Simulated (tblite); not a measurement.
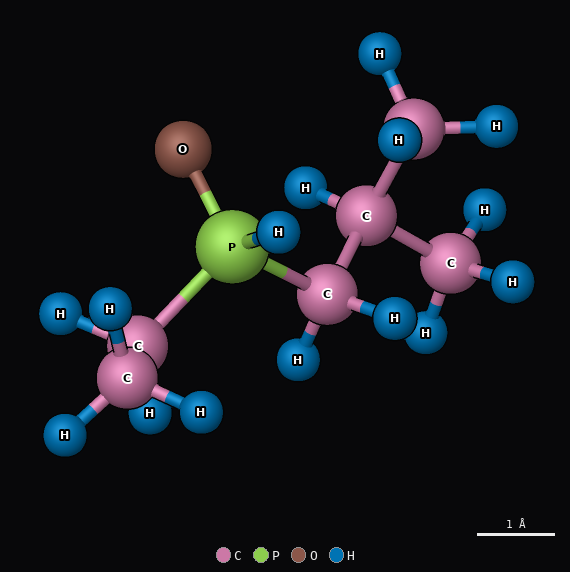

This is the input geometry for a relaxation of C6H15OP. The picture is a ball-and-stick view, seen from a free direction.

These are results of GFN2-xTB geometry optimisation, gas phase in tblite 0.8.0, not measurements.

```xyz
23

C     3.5632   -0.1551   -0.4506
C     2.3588   -0.7728    0.2349
P     0.9673    0.3764    0.3648
O     0.6749    0.7017    1.8035
C    -0.4402   -0.3616   -0.4858
C    -1.7645   -0.1300    0.1965
C    -1.9948    1.3688    0.2780
C    -2.8432   -0.6904   -0.6759
H     3.2442    0.0631   -1.4859
H     3.8216    0.7650    0.1059
H     4.4316   -0.8508   -0.4602
H     2.6886   -1.0404    1.2864
H     2.1005   -1.7174   -0.2484
H     1.3539    1.5393   -0.3378
H    -0.5156    0.1337   -1.4879
H    -0.3031   -1.4404   -0.6159
H    -1.8114   -0.6056    1.1983
H    -1.0957    1.9118   -0.0619
H    -2.8154    1.6841   -0.3717
H    -2.2112    1.6833    1.3329
H    -2.7094   -1.7687   -0.8866
H    -3.8726   -0.5575   -0.2466
H    -2.8321   -0.1095   -1.6168
```

What does the optimiser find from here?

Answer. H10 moves most after the best rigid fit: 1.47 Å. By element the largest moves are H 1.47 Å, O 0.99 Å, C 0.74 Å, P 0.61 Å. Some distances before and after: C2–H12 1.134 → 1.095 Å, P3–O4 1.504 → 1.465 Å, C6–C8 1.496 → 1.526 Å, P3–C5 1.803 → 1.832 Å. Among the angles between lasting bonds that change: P3–C2–H13 113.5° → 106.8°, C6–C5–H15 106.1° → 111.1°, C5–C6–H17 112.3° → 107.5°. Among other motions, groups turn about C2–P3 by about 60°, C6–C7 by about 60°, P3–C5 by about 25°. Over 189 geometry steps the energy falls by 67.8 kJ/mol.

The structure at the end:

```xyz
23

C     3.0126   -0.2556   -0.9295
C     2.5427   -0.5851    0.4771
P     0.9239    0.1510    0.9249
O     0.5146   -0.1369    2.3020
C    -0.2792   -0.3839   -0.3496
C    -1.7008   -0.0529    0.0981
C    -1.8591    1.4543    0.2584
C    -2.7191   -0.6121   -0.8920
H     2.3851   -0.7403   -1.6734
H     2.9780    0.8187   -1.0976
H     4.0368   -0.5921   -1.0769
H     3.2490   -0.2117    1.2251
H     2.4530   -1.6649    0.6312
H     1.1412    1.5066    0.6641
H    -0.0501    0.0850   -1.3072
H    -0.1599   -1.4680   -0.4530
H    -1.8559   -0.5200    1.0770
H    -1.1787    1.8150    1.0293
H    -1.6393    1.9679   -0.6764
H    -2.8748    1.7023    0.5570
H    -2.6139   -1.6907   -0.9882
H    -3.7308   -0.3963   -0.5571
H    -2.5801   -0.1634   -1.8742
```

After the run, drawn alike:

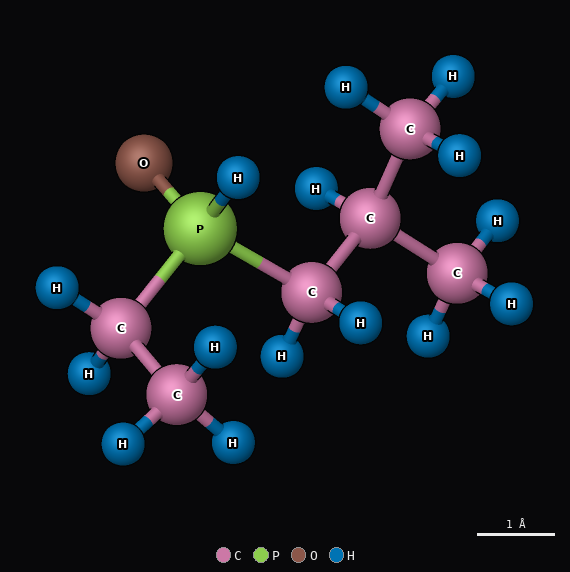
